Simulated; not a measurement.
Run report: Sr₈BiTi₇O₂₃, geometry relaxation (part 2 of 2)

The same run, continued: Sr₈BiTi₇O₂₃ (defect cell, 39 atoms in the cell); DFT, PBEsol, PAW, plane waves; cutoff 420 eV, 1×1×1 k-mesh, Fermi–Dirac smearing of 0.01 eV.

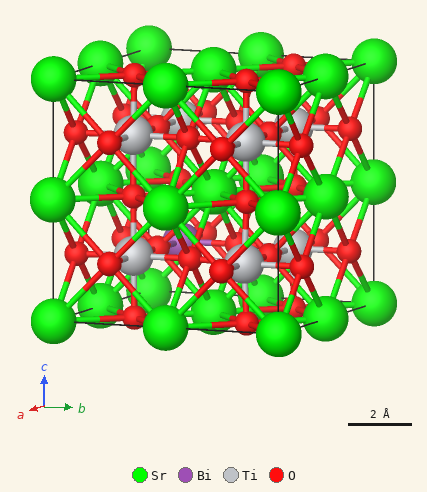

*The starting structure (ball-and-stick view of the cell of the calculation, seen slightly off an axis).*

Output, continued:
```
SCF iter   1: F=—  HF=-70456.673218 eV  |F-HF|=—  |Δ(HF+E_count)|=         —  Δρ=9.40e-4 (↑9.40e-4 ↓4.50e-4)  dr2=8.85e-3  dr2_m=7.90e-4  M=1.000 μB ∫|m|=1.165 μB  β_m=0.65  ethr=1.10e-5  ⟨swp⟩=4.0  Hψ=749  notcnv=0  defer=68
preconditioner: auto → Resta (q_TF=auto, 2.554 Å⁻¹)  ε∞=5.1  [insulator: Δε(μ)=0.085 eV  Ē_g=13.151 eV  σ=0.010 eV  W_gap=0.97  n_scr=146 (ndim 8)  ℏωp=26.8 eV  f_vac=0.000  D(μ)=2.78/eV (n_scr^D=6)  ε∞_Penn≈5.1]
spin=Collinear: Resta preconditioning applied to the charge; magnetization (m = ρ↑ − ρ↓) channel mixes plain (no charge-response kernel on spin).
SCF iter   2: F=—  HF=-70456.675273 eV  |F-HF|=—  |Δ(HF+E_count)|=   2.06e-3  Δρ=1.67e-3 (↑1.67e-3 ↓3.51e-4)  dr2=3.11e-2  dr2_m=2.37e-3  M=1.000 μB ∫|m|=1.159 μB  β_m=0.25  ethr=2.79e-6  ⟨swp⟩=3.0  Hψ=723  notcnv=0  defer=68  recentre
SCF iter   3: F=—  HF=-70456.673668 eV  |F-HF|=—  |Δ(HF+E_count)|=   1.61e-3  Δρ=4.35e-4 (↑4.35e-4 ↓2.70e-4)  dr2=1.92e-3  dr2_m=1.53e-4  M=1.000 μB ∫|m|=1.163 μB  β_m=0.32  ethr=2.79e-6  ⟨swp⟩=2.0  Hψ=530  notcnv=0  defer=68
SCF iter   4: F=—  HF=-70456.673455 eV  |F-HF|=—  |Δ(HF+E_count)|=   2.13e-4  Δρ=9.77e-5 (↑9.77e-5 ↓7.95e-5)  dr2=1.31e-4  dr2_m=3.79e-6  M=1.000 μB ∫|m|=1.162 μB  β_m=0.40  ethr=6.06e-7  ⟨swp⟩=2.0  Hψ=494  notcnv=0  defer=68
SCF iter   5: F=—  HF=-70456.673452 eV  |F-HF|=—  |Δ(HF+E_count)|=   3.23e-6  Δρ=4.68e-5 (↑4.68e-5 ↓3.31e-5)  dr2=3.14e-5  dr2_m=1.03e-6  M=1.000 μB ∫|m|=1.162 μB  β_m=0.45  ethr=4.13e-8  ⟨swp⟩=2.5  Hψ=709  notcnv=0  defer=68
SCF iter   6: F=—  HF=-70456.673454 eV  |F-HF|=—  |Δ(HF+E_count)|=   1.70e-6  Δρ=3.39e-5 (↑3.39e-5 ↓1.81e-5)  dr2=1.54e-5  dr2_m=7.53e-7  M=1.000 μB ∫|m|=1.162 μB  β_m=0.44  ethr=9.89e-9  ⟨swp⟩=2.0  Hψ=485  notcnv=0  defer=68
SCF iter   7: F=—  HF=-70456.673453 eV  |F-HF|=—  |Δ(HF+E_count)|=   3.82e-7  Δρ=1.25e-5 (↑1.25e-5 ↓8.61e-6)  dr2=2.37e-6  dr2_m=8.17e-8  M=1.000 μB ∫|m|=1.162 μB  β_m=0.46  ethr=4.85e-9  ⟨swp⟩=2.0  Hψ=485  notcnv=0  defer=68
SCF iter   8: F=—  HF=-70456.673453 eV  |F-HF|=—  |Δ(HF+E_count)|=   1.26e-7  Δρ=6.59e-6 (↑6.59e-6 ↓4.39e-6)  dr2=5.53e-7  dr2_m=2.85e-8  M=1.000 μB ∫|m|=1.162 μB  β_m=0.54  ethr=7.47e-10  ⟨swp⟩=2.5  Hψ=617  notcnv=0  defer=68
SCF iter   9: F=—  HF=-70456.673453 eV  |F-HF|=—  |Δ(HF+E_count)|=   2.43e-8  Δρ=2.56e-6 (↑2.56e-6 ↓1.90e-6)  dr2=9.45e-8  dr2_m=2.25e-9  M=1.000 μB ∫|m|=1.162 μB  β_m=0.52  ethr=1.75e-10  ⟨swp⟩=2.0  Hψ=539  notcnv=0  defer=68
SCF iter  10: F=—  HF=-70456.673453 eV  |F-HF|=—  |Δ(HF+E_count)|=   3.83e-8  Δρ=2.33e-6 (↑2.33e-6 ↓9.24e-7)  dr2=6.18e-8  dr2_m=4.11e-9  M=1.000 μB ∫|m|=1.162 μB  β_m=0.50  ethr=2.98e-11  ⟨swp⟩=2.0  Hψ=700  notcnv=0  defer=68
SCF iter  11: F=—  HF=-70456.673453 eV  |F-HF|=—  |Δ(HF+E_count)|=   2.11e-8  Δρ=1.15e-6 (↑1.15e-6 ↓5.22e-7)  dr2=1.85e-8  dr2_m=8.95e-10  M=1.000 μB ∫|m|=1.162 μB  β_m=0.75  ethr=1.95e-11  ⟨swp⟩=2.0  Hψ=455  notcnv=0  defer=68
iter 12 did not close the SCF: its close was put off for a magnetic moment that had not settled (scf_convergence_deferred on its scf_iter line)
SCF iter  12: F=-70456.673453 eV  HF=-70456.673453 eV  |F-HF|=5.84e-8  |Δ(HF+E_count)|=   3.05e-8  Δρ=2.11e-6 (↑2.11e-6 ↓7.90e-7)  dr2=6.54e-8  dr2_m=3.04e-9  M=1.000 μB ∫|m|=1.162 μB  β_m=0.66  ethr=5.84e-12  ⟨swp⟩=14.0  Hψ=2931  notcnv=0
iter 13 did not close the SCF: its close was put off for a magnetic moment that had not settled (scf_convergence_deferred on its scf_iter line)
SCF iter  13: F=-70456.673453 eV  HF=-70456.673453 eV  |F-HF|=1.31e-8  |Δ(HF+E_count)|=   4.34e-9  Δρ=1.20e-6 (↑1.20e-6 ↓3.97e-7)  dr2=1.51e-8  dr2_m=1.18e-9  M=1.000 μB ∫|m|=1.162 μB  β_m=0.68  ethr=5.84e-12  ⟨swp⟩=6.0  Hψ=2125  notcnv=0
iter 14 did not close the SCF: its close was put off for a magnetic moment that had not settled (scf_convergence_deferred on its scf_iter line)
SCF iter  14: F=-70456.673453 eV  HF=-70456.673453 eV  |F-HF|=5.62e-9  |Δ(HF+E_count)|=  6.84e-10  Δρ=7.91e-7 (↑7.91e-7 ↓2.08e-7)  dr2=6.51e-9  dr2_m=5.52e-10  M=1.000 μB ∫|m|=1.162 μB  β_m=0.71  ethr=4.77e-12  ⟨swp⟩=5.5  Hψ=1880  notcnv=0
SCF iter  15: F=-70456.673453 eV  HF=-70456.673453 eV  |F-HF|=8.15e-10  |Δ(HF+E_count)|=  3.35e-10  Δρ=2.83e-7 (↑2.83e-7 ↓8.70e-8)  dr2=8.80e-10  dr2_m=7.06e-11  M=1.000 μB ∫|m|=1.162 μB  ethr=2.05e-12  ⟨swp⟩=5.0  Hψ=1813  notcnv=0
SCF 9 converged in 15 iterations: F = -70456.673453 eV  dr2 = 8.80e-10
  greatest PAW one-centre occupation: 0.999 electrons in one spin orbital (limit 2), on the Ti atom at site 12 (counted from 0), in its partial waves of l = 0
relax step   9: F+E_penalty+E_count = -70456.67345306 eV  Δ(F+E_penalty+E_count) = -6.979e-4 eV  max|allowed force component| = 2.387e-2 eV/Å  Δτ_max = 0.0143 Å  (15 SCF iters, accepted)
SCF converged after 15 iterations
Magnetization: 1.0000 μB (159.0000 up, 158.0000 down)
Absolute magnetization: 1.1592 μB (∫|ρ↑−ρ↓|, with the PAW one-centre terms)
Spin contamination: 0.0021 ħ² per cell (⟨S²⟩ above its minimum at these occupations)
Per-site moments (μB) at R_I (Å): [(0.00240713389532555, 1.0398711584530695), (0.000912289580965515, 1.0083977865521392), (0.0014313876856331517, 1.053974705034452), (0.0008393112855558399, 1.0486520417986012), (0.0017446708198752435, 1.049993878458393), (0.0009575657596846257, 0.999221010818675), (0.0012627859751597331, 1.0377224765725364), (0.0011991706178635935, 1.0458434388130993), (0.00037409
Free energy (F): -70456.673453 eV
Harris-Foulkes:  -70456.673453 eV  (|F-HF|=8.15e-10)
Internal energy: -70456.671725 eV  (E = F + TS)
E sigma→0 (E₀):  -70456.672589 eV
Entropy (-TS):   -0.001728 eV (-0.044 meV/atom)
Fermi energy:    12.800495 eV
--- Per-component energies (eV) ---
  E_band       = -1435.846228
  E_kinetic    = 8243.932046
  E_local      = -19192.128570  (includes V_loc(G=0)·N_el)
  E_nonlocal   = 3337.819187
  E_hartree    = 6637.165693
  E_xc         = -3911.073648
  E_vxc        = -4484.444612  (∫ρ·V_xc dr)
  E_paw        = -42315.194075  (= ΣΔE_a)
  E_vpaw       = -2615.412403  (= ΣTr[D̂ρ^β])
  E_aug_tail   = 0.056739  (compensation charges beyond the density's cutoff)
  E_ewald      = -23260.200941
  E_core_change = 2.951844  (= ΣΔE_core)
  E_smearing   = -0.001728  (= −TS)
  E_closure    = 0.000000  (closes the sum)
  Σ components = -70456.673453   (vs F -70456.673453, Δ=0.00e0)
--- Forces (eV/Å), atoms counted from 1 ---
  atom   1  Sr     0.00037148     0.00195716     0.00115627
  atom   2  Sr     0.00417020     0.00815287    -0.00262581
  atom   3  Sr     0.00429279     0.00438027    -0.00028710
  atom   4  Sr     0.00468911    -0.00109695    -0.00409820
  atom   5  Sr     0.00005281     0.00672869     0.00835796
  atom   6  Sr    -0.00392251    -0.00282810    -0.00147338
  atom   7  Sr    -0.00544505    -0.00184234    -0.00034796
  atom   8  Sr    -0.00233847     0.00123665     0.00059788
  atom   9  Bi    -0.01022711    -0.01208090     0.01299686
  atom  10  Ti     0.01025198     0.02387208    -0.01116303
  atom  11  Ti     0.00246453     0.01959926    -0.00460289
  atom  12  Ti    -0.00133421    -0.00039975    -0.00383157
  atom  13  Ti     0.01500466    -0.00823077    -0.00490533
  atom  14  Ti     0.00413348    -0.00131940    -0.00181574
  atom  15  Ti     0.01065882     0.00438376    -0.00301728
  atom  16  Ti     0.00400481     0.00149188    -0.00292855
  atom  17  O     -0.00035918    -0.00259777     0.01658605
  atom  18  O     -0.00095539     0.00533371     0.00358389
  atom  19  O     -0.00049322     0.00383680     0.00335814
  atom  20  O     -0.00113568    -0.00171222    -0.00183714
  atom  21  O      0.00211607    -0.00088565     0.00462092
  atom  22  O     -0.00056520    -0.00084989     0.00395468
  atom  23  O     -0.00079749    -0.00131422    -0.00173066
  atom  24  O      0.00246379    -0.00042691    -0.00899762
  atom  25  O      0.00046645    -0.00315371    -0.00078787
  atom  26  O     -0.01180354    -0.00018320    -0.00034216
  atom  27  O     -0.00345031    -0.00472997     0.00295882
  atom  28  O     -0.02384754    -0.00532912    -0.00557968
  atom  29  O     -0.00539812    -0.00150921     0.00559625
  atom  30  O      0.00744259     0.00062200     0.00074137
  atom  31  O      0.00186856    -0.00750545     0.00378238
  atom  32  O      0.00564534     0.00738535    -0.01063188
  atom  33  O     -0.00020236     0.00106531    -0.00211569
  atom  34  O     -0.00017853    -0.01917077    -0.00339035
  atom  35  O     -0.00062306    -0.00870822     0.00426647
  atom  36  O      0.00155930    -0.00545119    -0.00129371
  atom  37  O     -0.00462404    -0.00640818     0.00160293
  atom  38  O      0.00001224     0.00778205     0.00314398
  atom  39  O     -0.00397479    -0.00009286     0.00049772
  max |Σ_I F_I| component: 6.82e-6 eV/Å
--- Band table (eV) ---
  k-point 0 ↑: bands = ["-45.6471", "-45.6470", "-45.6338", "-45.6136", "-45.6056", "-45.5982", "-45.5078", "-22.3842", "-22.3064", "-22.2401", "-22.2085", "-22.1958", "-22.1665", "-22.1603", "-22.1348", "-22.1260", "-22.1161", "-22.0970", "-22.0884", "-22.0784", "-22.0608", "-22.0535", "-22.0500", "-22.0399", "-22.0379", "-22.0329", "-22.0301", "-22.0156", "-22.0079", "-22.0022", "-21.9833", "-21.9798", "-21.9734", "-21.9671", "-21.9442", "-21.9153", "-11.9450", "-11.7654", "-11.6813", "-11.6703",
      "-11.5912", "-7.7048", "-7.3574", "-7.1823", "-7.1708", "-6.9640", "-6.8991", "-6.7749", "-6.5498", "-6.4271", "-6.4055", "-6.3166", "-6.2719", "-6.2299", "-6.2136", "-6.2006", "-6.1646", "-6.0901", "-6.0505", "-6.0096", "-5.9856", "-5.8972", "-5.8870", "-5.7919", "-4.4911", "-4.4400", "-4.3720", "-4.3388", "-4.2561", "-4.2200", "-4.1983", "-4.1611", "-4.1481", "-4.1076", "-4.0632", "-4.0436", "-4.0167", "-3.9665", "-3.9386", "-3.9098",
      "-3.8677", "-3.8476", "-3.8008", "-3.7724", "-3.7533", "-3.6620", "-3.6196", "-3.6070", "0.8647", "5.5135", "5.5953", "5.7497", "5.9103", "5.9425", "5.9619", "6.0705", "6.1224", "6.1345", "6.1869", "6.2547", "6.3066", "6.3745", "6.4027", "6.4994", "6.6041", "6.7301", "6.7549", "6.8601", "6.8994", "6.9421", "6.9571", "7.0552", "7.1199", "7.1954", "7.2117", "7.2544", "7.2810", "7.2972", "7.3356", "7.3581",
      "7.3832", "7.4630", "7.4975", "7.5536", "7.6933", "7.7687", "7.8957", "7.9368", "8.1002", "8.1824", "8.2413", "8.3265", "8.4948", "8.5143", "8.5650", "8.6902", "8.7452", "8.7692", "8.8475", "8.8604", "8.9041", "8.9339", "8.9853", "9.0341", "9.0750", "9.1381", "9.1781", "9.2171", "9.3140", "9.3465", "9.4108", "9.4940", "9.6523", "9.6551", "9.7104", "9.7611", "9.8429", "10.0398", "12.7599", "12.8412",
      "12.8859", "13.1394", "13.3072", "13.3472", "13.4842", "13.8048", "13.8603", "13.8870", "13.9265", "13.9614", "14.0009", "14.0291", "14.0506", "14.1484", "14.2302", "14.2487", "14.3091", "14.4364", "14.4985", "14.5097", "15.1593", "15.2278", "15.5990", "15.6233", "15.6658", "15.7565", "16.0185", "16.0729", "16.3922", "16.5273", "16.6031", "16.8115", "16.8804", "17.2118", "17.3247", "17.3715", "17.5016", "17.5371", "17.6183"]
  k-point 0 ↓: bands = ["-45.5927", "-45.5783", "-45.5292", "-45.4997", "-45.4389", "-45.4241", "-45.2938", "-22.3733", "-22.2959", "-22.2110", "-22.1824", "-22.1648", "-22.1403", "-22.1304", "-22.1028", "-22.0940", "-22.0801", "-22.0537", "-22.0256", "-22.0058", "-21.9893", "-21.9813", "-21.9691", "-21.9584", "-21.9552", "-21.9411", "-21.9008", "-21.8836", "-21.8766", "-21.8725", "-21.8287", "-21.8023", "-21.7819", "-21.7652", "-21.7509", "-21.6155", "-11.9450", "-11.7651", "-11.6809", "-11.6699",
      "-11.5908", "-7.7056", "-7.3525", "-7.1807", "-7.1682", "-6.9631", "-6.8981", "-6.7730", "-6.5480", "-6.4254", "-6.4041", "-6.3146", "-6.2696", "-6.2303", "-6.2132", "-6.2008", "-6.1650", "-6.0893", "-6.0503", "-6.0104", "-5.9857", "-5.8978", "-5.8882", "-5.7932", "-4.4863", "-4.4376", "-4.3695", "-4.3360", "-4.2541", "-4.2184", "-4.1967", "-4.1595", "-4.1463", "-4.1055", "-4.0614", "-4.0417", "-4.0149", "-3.9647", "-3.9367", "-3.9086",
      "-3.8669", "-3.8468", "-3.7997", "-3.7714", "-3.7523", "-3.6607", "-3.6190", "-3.6060", "0.8659", "5.5172", "5.6001", "5.7773", "5.9234", "5.9640", "5.9807", "6.0993", "6.1430", "6.1570", "6.2036", "6.2752", "6.3302", "6.3938", "6.4201", "6.5188", "6.6210", "6.7450", "6.7684", "6.8828", "6.9240", "6.9599", "6.9788", "7.0738", "7.1421", "7.2169", "7.2345", "7.2667", "7.2980", "7.3107", "7.3527", "7.3746",
      "7.3954", "7.4753", "7.5066", "7.5615", "7.7059", "7.7769", "7.9051", "7.9481", "8.1074", "8.1905", "8.2477", "8.3318", "8.4994", "8.5216", "8.5704", "8.6927", "8.7546", "8.7747", "8.8536", "8.8710", "8.9074", "8.9381", "8.9891", "9.0377", "9.0765", "9.1359", "9.1786", "9.2173", "9.3135", "9.3463", "9.4106", "9.4928", "9.6492", "9.6535", "9.7079", "9.7591", "9.8403", "10.0399", "12.9665", "12.9879",
      "13.0646", "13.1970", "13.3603", "13.4192", "13.5309", "13.8889", "13.9670", "14.0436", "14.0792", "14.1064", "14.1351", "14.1936", "14.2054", "14.2422", "14.3034", "14.3162", "14.3766", "14.6253", "14.6318", "14.7554", "15.1799", "15.2503", "15.6603", "15.6854", "15.7412", "15.8082", "16.0837", "16.1320", "16.4072", "16.5658", "16.6359", "16.8530", "16.9336", "17.2242", "17.3398", "17.3841", "17.5121", "17.5542", "17.6399"]
--- Relaxed structure (9 steps of the walk, 9 accepted, 0 SCFs on fresh bases) ---
  F+E_penalty+E_count = -70456.67345306 eV   max|allowed force component| = 2.387e-2 eV/Å
  atoms:
    - { symbol: Sr, position: [0.983422632670247, -0.01995335934597679, 0.9798943013466648] }
    - { symbol: Sr, position: [1.0011923382155057, 0.9870596294508124, 0.5030731751729581] }
    - { symbol: Sr, position: [0.9837322898548579, 0.5118777555717456, 0.9850265447300497] }
    - { symbol: Sr, position: [-0.0006520878345355304, 0.49631587037855146, 0.49352680260496984] }
    - { symbol: Sr, position: [0.5137116064988214, 0.9808049932330593, 0.987275576279238] }
    - { symbol: Sr, position: [0.5095731590557246, 0.9916544349307007, 0.5066242940657644] }
    - { symbol: Sr, position: [0.5150221127554995, 0.511631926253948, -0.00912543262906906] }
    - { symbol: Sr, position: [0.5119924775928641, 0.5054867462127551, 0.4912103663736507] }
    - { symbol: Bi, position: [0.2433338631319897, 0.24013785662518958, 0.1991689595734951] }
    - { symbol: Ti, position: [0.25343788663166716, 0.25108093815267424, 0.722936317809605] }
    - { symbol: Ti, position: [0.2512149052587581, 0.7495147929751649, 0.24533515799304978] }
    - { symbol: Ti, position: [0.2514319821054496, 0.7424689037847922, 0.7488168236047896] }
    - { symbol: Ti, position: [0.7495684745442425, 0.2439841920878298, 0.24544363074129505] }
    - { symbol: Ti, position: [0.7475612683322614, 0.2482142354849847, 0.74810525660618] }
    - { symbol: Ti, position: [0.7534567660089847, 0.7475375918356466, 0.24808965133258484] }
    - { symbol: Ti, position: [0.7506034542036163, 0.7461836282366391, 0.7418004444728205] }
    - { symbol: O, position: [0.2762162832272157, 0.28064308178350794, 0.4967986026296589] }
    - { symbol: O, position: [0.2537750157826976, 0.7806291219090657, 1.0028743623976988] }
    - { symbol: O, position: [0.24615008908950128, 0.7193574471884945, 0.5072397426613152] }
    - { symbol: O, position: [0.77973258517319, 0.25002041595721214, 1.0041266661846182] }
    - { symbol: O, position: [0.7213836214417486, 0.24598457039161656, 0.5079418606383418] }
    - { symbol: O, position: [0.7482226207792017, 0.7477906456893851, 0.9971027226078621] }
    - { symbol: O, position: [0.7531932693861335, 0.7533225834954933, 0.4978966669012259] }
    - { symbol: O, position: [-0.013278561968052029, 0.22514514886203277, 0.2987057856812426] }
    - { symbol: O, position: [0.006657453280906254, 0.2542787807472751, 0.7448102864621523] }
    - { symbol: O, position: [-0.0026950265716676053, 0.7834998064163222, 0.24555356102676845] }
    - { symbol: O, position: [0.00015609701654912216, 0.7430664179205537, 0.7525139378742202] }
    - { symbol: O, position: [0.5099774645393377, 0.2944205803248933, 0.2301976487089576] }
    - { symbol: O, position: [0.4947077247818514, 0.2425369035102557, 0.7920764846474803] }
    - { symbol: O, position: [0.4993686337385896, 0.723239087727049, 0.24924341224679347] }
    - { symbol: O, position: [0.5003193607169557, 0.7512221432298899, 0.7466446240683361] }
    - { symbol: O, position: [0.2774934943481197, 0.9877733753418563, 0.29926806848398846] }
    - { symbol: O, position: [0.2464622983556054, 0.004854651779704413, 0.7416211176643621] }
    - { symbol: O, position: [0.20703590459854965, 0.5109755671408632, 0.22599829394375653] }
    - { symbol: O, position: [0.2543035818824587, 0.49299793822205673, 0.7948366193475737] }
    - { symbol: O, position: [0.7168320281657056, 1.000734587427123, 0.24523170015961465] }
    - { symbol: O, position: [0.7537005309931498, 0.9980878979976049, 0.7522605031880232] }
    - { symbol: O, position: [0.7785053813055677, 0.5033141986861062, 0.252957056001579] }
    - { symbol: O, position: [0.7442250209107293, 0.49788991238311847, 0.746824406396382] }
--- Löwdin populations: 39 sites ---
  site symbol       q [e]    m [muB]
     0     Sr      8.2733     0.0010
     1     Sr      8.2747     0.0003
     2     Sr      8.2776     0.0004
     3     Sr      8.2748     0.0004
     4     Sr      8.2760     0.0003
     5     Sr      8.2729     0.0005
     6     Sr      8.2751     0.0005
     7     Sr      8.2716     0.0007
     8     Bi     13.7884     0.0020
     9     Ti     10.9151     0.1145
    10     Ti     10.8432     0.0791
    11     Ti     10.8736     0.2102
    12     Ti     10.8427     0.0622
    13     Ti     10.8728     0.2018
    14     Ti     10.8729     0.1204
    15     Ti     10.9220     0.2504
    16      O      6.7846    -0.0040
    17      O      6.8609    -0.0039
    18      O      6.8608    -0.0062
    19      O      6.8576    -0.0034
    20      O      6.8565    -0.0058
    21      O      6.9208    -0.0035
    22      O      6.8505    -0.0047
    23      O      6.8882    -0.0015
    24      O      6.8744    -0.0047
    25      O      6.8663    -0.0040
    26      O      6.8900    -0.0037
    27      O      6.8872    -0.0012
    28      O      6.8820    -0.0024
    29      O      6.8800    -0.0024
    30      O      6.8786    -0.0042
    31      O      6.8951    -0.0019
    32      O      6.8834    -0.0051
    33      O      6.8799    -0.0021
    34      O      6.8747    -0.0025
    35      O      6.8609    -0.0033
    36      O      6.8968    -0.0021
    37      O      6.8770    -0.0025
    38      O      6.8701    -0.0044
  spilling = 0.008823 (of n_electrons = 317.000000)
```

Summary:

- outcome: converged
- electrons treated: 317
- free energy: −70456.6735 eV
- Fermi energy: 12.800 eV
- net moment of the cell: 1.00 μB
- largest force (length of the vector) at the end: 0.028 eV/Å
- hardware: 8 threads of Intel Xeon, 14 GiB of memory available, shared host
- wall time: 66 s (CPU time 7.6 min)
- peak memory: 1.4 GiB

Notes:

Spin–orbit coupling is left out, which matters for Bi. The k-point mesh may be coarse for a cell of this size, so the results may not be converged.
